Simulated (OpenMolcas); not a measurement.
**singlet N2H+ at 6 levels**

Aim: a comparison of 6 runs (B2PLYP/STO-3G, PBE/STO-3G, SVWN5/STO-3G, r2SCAN/STO-3G, MP2/STO-3G, CISD/STO-3G) of singlet N2H+. 

The calculation is run with OpenMolcas 26.06.

## (1) The molecule

N2H+ has 3 atoms, charge +1, and is taken as a singlet. SMILES of the parent species: `[N]=N`. The coordinates come from a GFN2-xTB relaxation. That shape belongs to the parent species and isn't relaxed for this state.

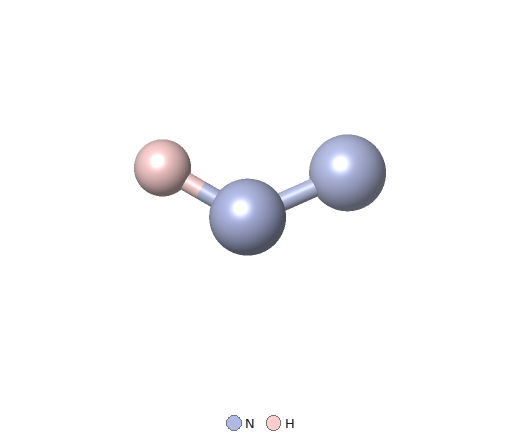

The structure, seen from a chosen angle (nitrogen light blue, hydrogen pink).

## (2) The energy at B2PLYP/STO-3G (run 1)

mol.input reads:

```
&GATEWAY
 BasLib
 $CurrDir
 BasisSet
 N.STO-3G....
 N1 0.715210 -0.640440 0.325220 angstrom
 N2 -0.243160 -0.185380 -0.152740 angstrom
 End of Basis
 BasisSet
 H.STO-3G....
 H3 -0.472040 0.825820 -0.172480 angstrom
 End of Basis

&SEWARD
 GridInput
 Grid=UltraFine
 End of Grid

&SCF
 Charge
 1
 KSDFT
 B2PLYP_SCF
 Thresholds
 1e-10 1e-07 1e-07 1e-05
 PrOrbitals
 1 1

&MBPT2
 Frozen
 2
```

The basis set STO-3G is read from a file made from the Basis Set Exchange's data (not shown).

Launch:

```bash
$ export MOLCAS_MEM=1860
$ pymolcas mol.input > mol.log
```

Output:

```text
--- Start Module: gateway ---
[...]
--- Stop Module: gateway /rc=_RC_ALL_IS_WELL_ ---
[...]
      Basis functions           11
[...]
--- Start Module: scf ---
[...]
       Convergence after  14 Iterations
[...]
::    Total KS-DFT energy                            -108.0607128341
[...]
      Total spin, S                                     0.0000000000
[...]
      Total electronic charge=   14.000000
      Total            charge=    1.000000
[...]
      Dipole Moment (debye):
      Origin of the operator (angstrom)=    0.2114   -0.3699    0.0773
                   X= -1.1384E+00               Y=  2.5804E+00               Z= -3.5439E-01           Total=  2.8426E+00
      Center of Charge (angstrom)
[...]
--- Stop Module: scf /rc=_RC_ALL_IS_WELL_ ---
[...]
--- Start Module: mbpt2 ---
[...]
 ###    WARNING: MP2 implementation intended for RHF references only         ###
 ###############################################################################
MBPT2 WARNING: Reference function according to RunFile:KS-DFT
I'll assume you know what you're doing and continue
WARNING!
Default frozen orbitals as non valence orbitals is overwritten by user input.
Default values:   2
[...]
       Reference weight ( Cref**2 )         =        0.84473
::    Total MBPT2 energy                             -108.3091667204
[...]
      Total MBPT2 calculations                           0.03      0.03
--- Stop Module: mbpt2 /rc=_RC_ALL_IS_WELL_ ---
[...]
```

Run time: 2.7 s. Hardware: 1 thread of Arm Neoverse V2, shared host; peak memory 0.37 GiB.

## (3) The energy at PBE/STO-3G (run 2)

mol.inp reads:

```
&GATEWAY
BasLib
$CurrDir
BasisSet
N.STO-3G....
N1 0.715210 -0.640440 0.325220 angstrom
N2 -0.243160 -0.185380 -0.152740 angstrom
End of Basis
BasisSet
H.STO-3G....
H3 -0.472040 0.825820 -0.172480 angstrom
End of Basis
&SEWARD
GridInput
Grid=UltraFine
End of Grid
&SCF
Charge
1
KSDFT
PBE
Thresholds
1e-10 1e-07 1e-07 1e-05
PrOrbitals
1 1
```

The basis set STO-3G is read from a file made from the Basis Set Exchange's data (not shown).

Launch:

```bash
$ export MOLCAS_MEM=1860
$ pymolcas mol.inp > mol.log
```

Output:

```text
--- Start Module: gateway ---
[...]
--- Stop Module: gateway /rc=_RC_ALL_IS_WELL_ ---
--- Start Module: seward ---
[...]
      Basis functions           11
--- Stop Module: seward /rc=_RC_ALL_IS_WELL_ ---
--- Start Module: scf ---
[...]
       Convergence after  16 Iterations
[...]
::    Total KS-DFT energy                            -108.1390187703
[...]
      Total spin, S                                     0.0000000000
[...]
      Total electronic charge=   14.000000
      Total            charge=    1.000000
[...]
      Dipole Moment (debye):
      Origin of the operator (angstrom)=    0.2114   -0.3699    0.0773
                   X= -1.2183E+00               Y=  2.5299E+00               Z= -4.0344E-01           Total=  2.8368E+00
      Center of Charge (angstrom)
[...]
--- Stop Module: scf /rc=_RC_ALL_IS_WELL_ ---
[...]
```

Run time: 2.8 s. Hardware: 1 thread of Arm Neoverse V2, shared host; peak memory 0.37 GiB.

Runs 3 to 4 aren't shown in full; the table further down has their settings and results.

## (4) A single-point energy at MP2/STO-3G (run 5)

mol.inp reads:

```
&GATEWAY
  BasLib = $CurrDir
  BasisSet
  N.STO-3G....
  N1 0.715210 -0.640440 0.325220 angstrom
  N2 -0.243160 -0.185380 -0.152740 angstrom
  End of Basis
  BasisSet
  H.STO-3G....
  H3 -0.472040 0.825820 -0.172480 angstrom
  End of Basis

&SEWARD

&SCF
  Charge = 1
  Thresholds = 1e-10 1e-07 1e-07 1e-05
  PrOrbitals = 1 1

&MBPT2
  Frozen = 2
```

The basis set STO-3G is read from a file made from the Basis Set Exchange's data (not shown).

Launch:

```bash
$ export MOLCAS_MEM=1860
$ pymolcas mol.inp > mol.log
```

Output:

```text
--- Start Module: gateway ---
[...]
--- Stop Module: gateway /rc=_RC_ALL_IS_WELL_ ---
[...]
      Basis functions           11
[...]
--- Start Module: scf ---
[...]
       Convergence after  16 Iterations
[...]
::    Total SCF energy                               -107.6898225619
[...]
      Total spin, S                                     0.0000000000
[...]
      Total electronic charge=   14.000000
      Total            charge=    1.000000
[...]
      Dipole Moment (debye):
      Origin of the operator (angstrom)=    0.2114   -0.3699    0.0773
                   X= -1.0310E+00               Y=  2.5971E+00               Z= -2.9374E-01           Total=  2.8096E+00
      Center of Charge (angstrom)
[...]
--- Stop Module: scf /rc=_RC_ALL_IS_WELL_ ---
--- Start Module: mbpt2 ---
[...]
WARNING!
Default frozen orbitals as non valence orbitals is overwritten by user input.
Default values:   2
[...]
       Reference weight ( Cref**2 )         =        0.91115
::    Total MBPT2 energy                             -107.8714596657
[...]
      Total MBPT2 calculations                           0.03      0.04
--- Stop Module: mbpt2 /rc=_RC_ALL_IS_WELL_ ---
[...]
```

Wall time 1.4 s (1 thread of Arm Neoverse V2, shared host); peak memory 0.37 GiB.

## (5) A single-point energy at CISD/STO-3G (run 6)

mol.input reads:

```
&GATEWAY
BasLib = $CurrDir
BasisSet
N.STO-3G....
N1 0.715210 -0.640440 0.325220 angstrom
N2 -0.243160 -0.185380 -0.152740 angstrom
End of Basis
BasisSet
H.STO-3G....
H3 -0.472040 0.825820 -0.172480 angstrom
End of Basis
&SEWARD
&SCF
Charge = 1
Thresholds = 1e-10 1e-07 1e-07 1e-05
PrOrbitals = 1 1
&MOTRA
Frozen = 2
&GUGA
Electrons = 10
Spin = 1
Inactive = 5
Active = 0
CIAll = 1
&CPF
SDCI
```

The basis set STO-3G is read from a file made from the Basis Set Exchange's data (not shown).

Launch:

```bash
$ export MOLCAS_MEM=1860
$ pymolcas mol.input > mol.log
```

Output:

```text
--- Start Module: gateway ---
[...]
--- Stop Module: gateway /rc=_RC_ALL_IS_WELL_ ---
[...]
      Basis functions           11
[...]
       Convergence after  16 Iterations
[...]
::    Total SCF energy                               -107.6898225619
[...]
      Total spin, S                                     0.0000000000
[...]
      *** WARNING: Default frozen orbitals is overwritten by user input.
      *** Default values:   2
[...]
--- Start Module: guga ---
[...]
--- Stop Module: guga /rc=_RC_ALL_IS_WELL_ ---
--- Start Module: cpf ---
[...]
      Active orbitals                            0       0
[...]
      Spin quantum number                      0.0
[...]
     FINAL CI ENERGY          -107.86166559
     FINAL CORRELATION ENERGY   -0.17184303  REFERENCE ENERGY    -107.68982256
[...]
     REL. CI ENERGY           -107.86166559
[...]
      Total electronic charge=   14.000000
      Total            charge=    1.000000
[...]
      Dipole Moment (debye):
      Origin of the operator (angstrom)=    0.2114   -0.3699    0.0773
                   X= -1.3969E+00               Y=  2.5621E+00               Z= -4.9804E-01           Total=  2.9604E+00
      Quadrupole Moment (debye*angstrom):
[...]
--- Stop Module: cpf /rc=_RC_ALL_IS_WELL_ ---
[...]
```

Run time: 1.5 s. Hardware: 1 thread of Arm Neoverse V2, shared host; peak memory 0.37 GiB.

## (6) The series

```
run          level  frozen core orbitals  integration grid  energy (Eh)  HOMO energy (eV)  LUMO energy (eV)  HOMO–LUMO gap (eV)  wall time
  1  B2PLYP/STO-3G                     2         UltraFine  -108.127795            -23.47            -10.70               12.78      2.7 s
  2     PBE/STO-3G                     –         UltraFine  -108.139019            -20.05            -14.12                5.93      2.8 s
  3   SVWN5/STO-3G                     –         UltraFine  -107.358879            -19.92            -14.11                5.81      2.6 s
  4  r2SCAN/STO-3G                     –         UltraFine  -108.213150            -20.53            -13.92                6.61      3.3 s
  5     MP2/STO-3G                     2                 –  -107.871460            -25.92             -7.24               18.68      1.4 s
  6    CISD/STO-3G                     2                 –  -107.861666            -25.92             -7.24               18.68      1.5 s
```

## (7) Outcome

```
                                          quantity          value
                               run 6: total energy  -107.86167 Eh
        run 6: HOMO energy (Hartree–Fock orbitals)      -25.92 eV
        run 6: LUMO energy (Hartree–Fock orbitals)       -7.24 eV
      run 6: HOMO–LUMO gap (Hartree–Fock orbitals)       18.68 eV
run 6: correlation energy (2 core orbitals frozen)     -171.8 mEh
```

Over runs 1, 2, 3, 4 the HOMO–LUMO gap runs from 5.81 eV (SVWN5/STO-3G) to 12.78 eV (B2PLYP/STO-3G). A double hybrid's value is that of its SCF part. For B2PLYP the log adds the whole second-order term; the table takes 0.27 of it, as the functional is defined. Totals of different functionals can't be ranked against each other. In runs 1, 2, 3, 4, 5, 6 the basis is minimal, so the values are rough. All runs together took 14 s, the longest 3.3 s.
